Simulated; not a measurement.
# MnI2: a trial structure relaxed, part 2 of 4

Aim: relax MnI2 from this start, CaC2 type (I4/mmm, No. 139), and see where it ends.

DFT PBE, scalar-relativistic, plane waves, PAW.

## 4. Full relaxation

The input, input.yaml:

```yaml
crystal:
  lattice:
    - [-3.2627869237, 3.2627869237, 4.5628647617]
    - [3.2627869237, -3.2627869237, 4.5628647617]
    - [3.2627869237, 3.2627869237, -4.5628647617]
  atoms:
    - { symbol: Mn, position: [0.0, 0.0, 0.0], spin: 4.65 }
    - { symbol: I, position: [0.7248052787, 0.7248052787, 0.0] }
    - { symbol: I, position: [0.2751947213, 0.2751947213, 0.0] }
basis:
  ecutwfc: 420
kpoints:
  mp_grid: { grid: [6, 6, 6] }
hamiltonian:
  xc: pbe
scf:
  occupations: { method: gaussian, width: 0.02 }
output:
  forces: true
  stress: true
  eigenvalues: true
  populations: true
magnetization:
  spin_polarized: true
relax:
  adjacent_minimum: "off"
  f_tol: 0.01
  max_steps: 80
  cell: { stress_tol: 0.05 }
```

Command:

```
dft run input.yaml --threads 1 --pin off --max-ram 2560MiB --backend cpu --events-out ev --progress --plain --runs-dir out
```

Log:

```text
Warning: RAYON_NUM_THREADS=1 ignored (pool sized by the plan → 1); use --threads N
Engine: dft, aarch64-unknown-linux-gnu
Pseudopotentials: kind: paw
Pseudopotential: Mn, paw, valence charge 15, recommended cutoff 420 eV (normal), Mn.paw
Pseudopotential: I, paw, valence charge 17, recommended cutoff 420 eV (normal), I.paw
Functional definition: PBE
  parameter kappa = 0.804
  parameter beta = 0.06672455060314922
  exchange = pbe_x(kappa = kappa, mu = beta*pi^2/3)
  correlation = pbe_c(beta = beta)
Crystal: 3 atoms, lattice volume = 194.301 Å³
Basis set: ecut = 420 eV, 3791 PW (Γ), exchange–correlation on 90×90×90 points (8 copies of the dense FFT grid, shifted against one another)
Bands: 33, of which v1, the nominal top of the filled ones, is band 25 counted from 1 (24 counted from 0)
Symmetry: 16 space group operations
Space group: I4/mmm (ITA 139), of the structure as read, at distance tolerance 5.8e-5 Å
Magnetic group: BNS 139.531 (UNI 1191), of the structure as read, at distance tolerance 5.8e-5 Å
k-points: 30 of 216
Non-local potential: Mn, projectors of the file, l = 0: 3, l = 1: 2, l = 2: 3, l = 3: 1
Non-local potential: I, projectors of the file, l = 0: 2, l = 1: 2, l = 2: 2, l = 3: 2
PAW form: soft (Blöchl's): semilocal exchange-correlation on the pseudo side does not see the compensation charge
PAW one-centre angular grid: Mn, 590 points (default); XC on 64 Gauss nodes
PAW one-centre angular grid: I, 590 points (default); XC on 64 Gauss nodes
Initial density: superposition of atomic densities (chi_scale 0.1, normalization cell, long waves kept (reshape's long-wave potential 0.01 eV rms))
Starting moments: Σ|m| = 4.65 μB on 1 of 3 sites
Initial wavefunctions: pseudopotential atomic-orbital guess
Functional: x = pbe(κ = 0.804, μ = 0.2195149727645171), c = pbe(β = 0.06672455060314922)
SCF iter   1: F=—  HF=-18925.414833 eV  |F-HF|=—  |Δ(HF+E_count)|=         —  Δρ=3.00e-2 (↑3.00e-2 ↓2.95e-2)  dr2=8.71e0  dr2_m=9.81e-2  M=5.000 μB ∫|m|=5.066 μB  β_m=0.30  ethr=3.10e-3  ⟨swp⟩=9.0  Hψ=9985  notcnv=0
Mixer restart at iter 1: flushing history
preconditioner: auto → Resta (q_TF=auto, 2.169 Å⁻¹)  ε∞=3.2  [insulator: Δε(μ)=0.182 eV  Ē_g=8.155 eV  σ=0.020 eV  W_gap=1.00  n_scr=26 (ndim 8)  ℏωp=12.2 eV  f_vac=0.358  D(μ)=0.00/eV (n_scr^D=0)  ε∞_Penn≈3.2]
spin=Collinear: Resta preconditioning applied to the charge; magnetization (m = ρ↑ − ρ↓) channel mixes plain (no charge-response kernel on spin).
SCF iter   2: F=—  HF=-18924.793906 eV  |F-HF|=—  |Δ(HF+E_count)|=   6.21e-1  Δρ=9.08e-3 (↑8.01e-3 ↓9.08e-3)  dr2=7.35e-1  dr2_m=2.38e-2  M=5.000 μB ∫|m|=5.092 μB  β_m=0.34  ethr=3.10e-3  ⟨swp⟩=3.6  Hψ=4633  notcnv=0  defer=223
SCF iter   3: F=—  HF=-18924.761624 eV  |F-HF|=—  |Δ(HF+E_count)|=   3.23e-2  Δρ=5.23e-3 (↑4.35e-3 ↓5.23e-3)  dr2=1.84e-1  dr2_m=8.69e-3  M=5.000 μB ∫|m|=5.101 μB  β_m=0.55  ethr=1.50e-3  ⟨swp⟩=2.5  Hψ=2707  notcnv=0  defer=223
SCF iter   4: F=—  HF=-18924.771953 eV  |F-HF|=—  |Δ(HF+E_count)|=         —  Δρ=1.42e-3 (↑1.42e-3 ↓1.37e-3)  dr2=2.14e-2  dr2_m=4.28e-4  M=5.000 μB ∫|m|=5.121 μB  β_m=0.55  ethr=3.76e-4  ⟨swp⟩=2.9  Hψ=3057  notcnv=0  defer=223
Mixer restart at iter 4: flushing history
SCF iter   5: F=—  HF=-18924.775658 eV  |F-HF|=—  |Δ(HF+E_count)|=   3.70e-3  Δρ=6.62e-4 (↑6.03e-4 ↓6.62e-4)  dr2=5.98e-3  dr2_m=1.05e-4  M=5.000 μB ∫|m|=5.123 μB  β_m=0.66  ethr=4.36e-5  ⟨swp⟩=2.8  Hψ=2996  notcnv=0  defer=224
SCF iter   6: F=—  HF=-18924.778479 eV  |F-HF|=—  |Δ(HF+E_count)|=   2.82e-3  Δρ=7.58e-4 (↑7.58e-4 ↓4.63e-4)  dr2=3.33e-3  dr2_m=1.01e-4  M=5.000 μB ∫|m|=5.126 μB  β_m=0.71  ethr=1.22e-5  ⟨swp⟩=2.1  Hψ=3681  notcnv=0  defer=224
SCF iter   7: F=—  HF=-18924.779599 eV  |F-HF|=—  |Δ(HF+E_count)|=   1.12e-3  Δρ=1.44e-4 (↑1.30e-4 ↓1.44e-4)  dr2=1.78e-4  dr2_m=1.36e-6  M=5.000 μB ∫|m|=5.128 μB  β_m=0.84  ethr=6.80e-6  ⟨swp⟩=2.2  Hψ=3597  notcnv=0  defer=224
SCF iter   8: F=—  HF=-18924.779805 eV  |F-HF|=—  |Δ(HF+E_count)|=   2.07e-4  Δρ=2.94e-5 (↑2.62e-5 ↓2.94e-5)  dr2=1.03e-5  dr2_m=2.23e-7  M=5.000 μB ∫|m|=5.128 μB  β_m=0.91  ethr=3.64e-7  ⟨swp⟩=2.0  Hψ=3281  notcnv=0  defer=224
SCF iter   9: F=—  HF=-18924.779832 eV  |F-HF|=—  |Δ(HF+E_count)|=   2.64e-5  Δρ=1.02e-5 (↑7.05e-6 ↓1.02e-5)  dr2=8.08e-7  dr2_m=1.29e-8  M=5.000 μB ∫|m|=5.128 μB  β_m=0.93  ethr=2.10e-8  ⟨swp⟩=3.0  Hψ=3643  notcnv=0  defer=224
SCF iter  10: F=—  HF=-18924.779834 eV  |F-HF|=—  |Δ(HF+E_count)|=   2.04e-6  Δρ=2.84e-6 (↑2.17e-6 ↓2.84e-6)  dr2=6.09e-8  dr2_m=7.85e-10  M=5.000 μB ∫|m|=5.128 μB  β_m=0.96  ethr=1.65e-9  ⟨swp⟩=2.0  Hψ=3216  notcnv=0  defer=224
SCF iter  11: F=-18924.779834 eV  HF=-18924.779834 eV  |F-HF|=2.32e-9  |Δ(HF+E_count)|=   3.02e-7  Δρ=1.01e-6 (↑1.01e-6 ↓9.58e-7)  dr2=5.46e-9  dr2_m=3.32e-11  M=5.000 μB ∫|m|=5.128 μB  ethr=1.24e-10  ⟨swp⟩=12.3  Hψ=11509  notcnv=0
SCF 1 converged in 11 iterations: F = -18924.779834 eV  dr2 = 5.46e-9
relax step   1: F+E_penalty+E_count = -18924.77983424 eV  Δ(F+E_penalty+E_count) = +0.000e0 eV  max|allowed force component| = 5.062e-4 eV/Å  Δτ_max = 0.0000 Å  P = +0.108 GPa  Ω = 194.301 Å³  (11 SCF iters, dr2 threshold 1.00e-7 eV, accepted)
[... 16 lines left out ...]
relax step   2: F+E_penalty+E_count = -18924.78129670 eV  Δ(F+E_penalty+E_count) = -1.462e-3 eV  max|allowed force component| = 1.087e-3 eV/Å  Δτ_max = 0.0048 Å  P = +0.093 GPa  Ω = 196.593 Å³  energy of the carried Pulay correction = -1.908e-4 eV  (7 SCF iters, dr2 threshold 4.65e-8 eV, accepted)
[... 14 lines left out ...]
relax step   3: F+E_penalty+E_count = -18924.78708194 eV  Δ(F+E_penalty+E_count) = -5.785e-3 eV  max|allowed force component| = 6.473e-3 eV/Å  Δτ_max = 0.0318 Å  P = +0.022 GPa  Ω = 214.787 Å³  energy of the carried Pulay correction = -1.629e-3 eV  (8 SCF iters, dr2 threshold 3.69e-8 eV, accepted)
[... 17 lines left out ...]
relax step   4: F+E_penalty+E_count = -18924.78722532 eV  Δ(F+E_penalty+E_count) = -1.434e-4 eV  max|allowed force component| = 2.024e-3 eV/Å  Δτ_max = 0.0049 Å  P = -0.007 GPa  Ω = 220.450 Å³  energy of the carried Pulay correction = -2.050e-3 eV  (11 SCF iters, accepted)
[... 17 lines left out ...]
relax step   5: F+E_penalty+E_count = -18924.78916577 eV  Δ(F+E_penalty+E_count) = -1.940e-3 eV  max|allowed force component| = 2.081e-3 eV/Å  Δτ_max = 0.0000 Å  P = -0.003 GPa  Ω = 220.450 Å³  stress off target by 3.50e-2 GPa  SCF on the basis re-selected at this cell (its energy is not comparable with the rows above)  (12 SCF iters)
basis re-selected at this cell: Δ(F+E_penalty+E_count) = -1.940e-3 eV, ΔP = +0.004 GPa vs the last step (what re-selecting the basis moved, of the pressure what is left beyond the Pulay correction that the steps carried, after the strain that the cell walked since its last selection, with what the two solves' SCF thresholds leave and, on support functions, any second-order correction that the steps lacked; it is no measure of the basis error at this ecutwfc). This SCF's stress stands 3.50e-2 GPa from its target on what of the cell is left free (relax.cell.stress_tol is 5.00e-2 GPa) and its largest allowed force component is 2.08e-3 eV/Å (relax.f_tol is 1.00e-2 eV/Å): within both
SCF converged after 12 iterations
Magnetization: 5.0000 μB (27.0000 up, 22.0000 down)
Absolute magnetization: 5.1335 μB (∫|ρ↑−ρ↓|, with the PAW one-centre terms)
Spin contamination: 0.0194 ħ² per cell (⟨S²⟩ above its minimum at these occupations)
Per-site moments (μB) at R_I (Å): [(4.2323221127487995, 1.0355894378449757), (0.03454763958410771, 1.0355894378449757), (0.0345476395841076, 1.0355894378449757)]
Free energy (F): -18924.789166 eV
Harris-Foulkes:  -18924.789166 eV  (|F-HF|=0.00e0)
Internal energy: -18924.789166 eV  (E = F + TS)
E sigma→0 (E₀):  -18924.789166 eV
Fermi energy:    0.359199 eV
--- Per-component energies (eV) ---
  E_band       = -1409.228089
  E_kinetic    = 672.839568
  E_local      = -9299.217775  (includes V_loc(G=0)·N_el)
  E_nonlocal   = 71.514908
  E_hartree    = 4341.589006
  E_xc         = -363.922787
  E_vxc        = -394.522804  (∫ρ·V_xc dr)
  E_paw        = -10939.916362  (= ΣΔE_a)
  E_vpaw       = -1143.020142  (= ΣTr[D̂ρ^β])
  E_aug_tail   = -0.000009  (compensation charges beyond the density's cutoff)
  E_ewald      = -3407.675714
  E_smearing   = -0.000000  (= −TS)
  E_closure    = 0.000000  (closes the sum)
  Σ components = -18924.789166   (vs F -18924.789166, Δ=0.00e0)
--- Forces (eV/Å), atoms counted from 1 ---
  atom   1  Mn     0.00000000    -0.00000000    -0.00000000
  atom   2  I      0.00000000    -0.00000000     0.00208127
  atom   3  I     -0.00000000     0.00000000    -0.00208127
  max |Σ_I F_I| component: 1.08e-19 eV/Å
--- Stress (GPa, compression-positive) ---
        0.012780       0.000000      -0.000000
        0.000000       0.012780       0.000000
       -0.000000       0.000000      -0.034981
  P = ⅓ Tr σ = -0.0031 GPa (-0.031 kbar)
--- Band table (eV; the first three rows and the last of 60) ---
  k-point 0 ↑: bands = ["-81.8046", "-50.6613", "-50.6613", "-50.3484", "-44.0284", "-44.0244", "-43.9906", "-43.9906", "-43.9905", "-43.9905", "-43.9197", "-43.9197", "-43.9196", "-43.9196", "-11.7966", "-11.4773", "-4.0281", "-3.2052", "-3.2052", "-2.9717", "-2.9715", "-1.9490", "-1.7637", "-1.1313", "-1.1313", "-0.9264", "-0.9264", "2.5059", "3.7792", "3.7792", "5.3159", "6.3544", "6.4488"]
[... 3 lines left out ...]
--- Relaxed structure (4 steps of the walk, 4 accepted, 1 SCFs on fresh bases) ---
  F+E_penalty+E_count = -18924.78916577 eV   max|allowed force component| = 2.081e-3 eV/Å   (the final SCF, on the basis selected at the relaxed cell)
  cell:  # Å, volume = 220.4497 Å³
    - [-3.4471596349460154, 3.4471596349460154, 4.637956808136281]
    - [3.4471596349460154, -3.4471596349460154, 4.637956808136281]
    - [3.4471596349460154, 3.4471596349460154, -4.637956808136281]
  atoms:
    - { symbol: Mn, position: [-1.5064219108321354e-35, 5.007315688301715e-35, 3.5008937774695795e-35] }
    - { symbol: I, position: [0.7293506652630966, 0.7293506652630966, -7.418117356891407e-35] }
    - { symbol: I, position: [0.27064933473690345, 0.27064933473690345, 2.8168714436417426e-35] }
--- Löwdin populations: 3 sites ---
  site symbol       q [e]    m [muB]
     0     Mn     13.9931     4.7426
     1      I     17.4291     0.1162
     2      I     17.4291     0.1162
  spilling = 0.003033 (of n_electrons = 49.000000)
```

It took 2.4 min on 1 thread of Arm Neoverse V1, shared host; peak memory 0.69 GiB.

Step by step:

```
step  energy from step 1 (eV/cell)  largest force component (eV/Å)  pressure (GPa)  volume (Å³)
   1                        0.0000                          0.0005            0.11       194.30
   2                       -0.0015                          0.0011            0.09       196.59
   3                       -0.0072                          0.0065            0.02       214.79
   4                       -0.0074                          0.0020           -0.01       220.45
   5                       -0.0093                          0.0021            0.00       220.45
```

Step 1 is the start. Step 5 repeats the geometry before it on a plane-wave basis chosen anew for that cell, so its energy need not be comparable with the rows above.

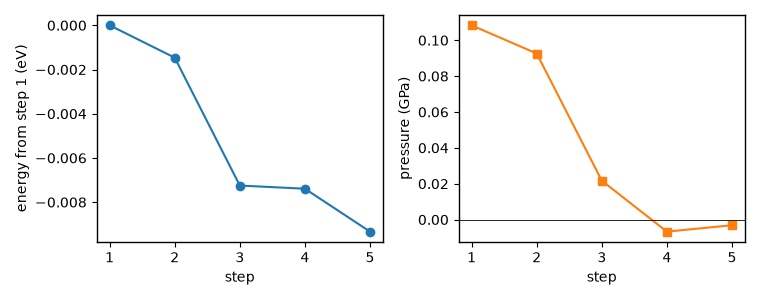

Energy and pressure along the relaxation.

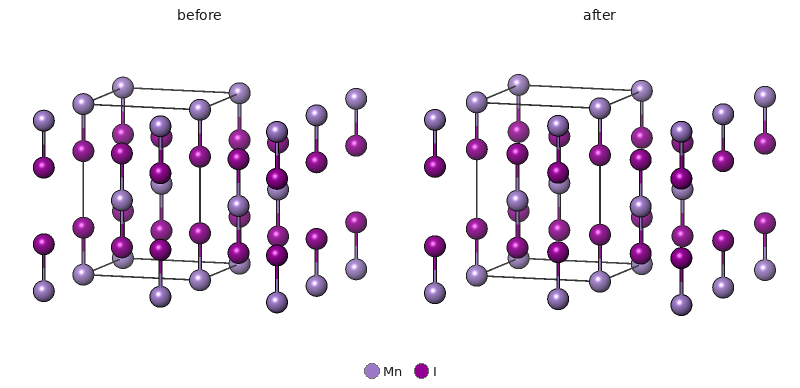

Before and after, at one scale.

Lengths and angles in the start's conventional setting:

|  | before | after | change |
| --- | --- | --- | --- |
| a (Å) | 6.526 | 6.894 | +5.7 % |
| b (Å) | 6.526 | 6.894 | +5.7 % |
| c (Å) | 9.126 | 9.276 | +1.6 % |
| volume (Å³/atom) | 64.77 | 73.48 | +13.5 % |
| shortest distance (Å) | 2.511 | 2.511 | 0.0 % |
| space group (0.01 Å) | I4/mmm | I4/mmm | same |

The end holds layers, chains or molecules that no bond joins, and this functional has no dispersion term, so the space between them comes out too large.

Forces and stress were held to the start's 16 operations: a distortion of lower symmetry was not tested.

Site by site:

| atom | moment in the atom's sphere (μB) | Löwdin electrons |
| --- | --- | --- |
| Mn1 | 4.23 | 13.99 |
| I2 | 0.03 | 17.43 |
| I3 | 0.03 | 17.43 |

[end of part 2 of 4]
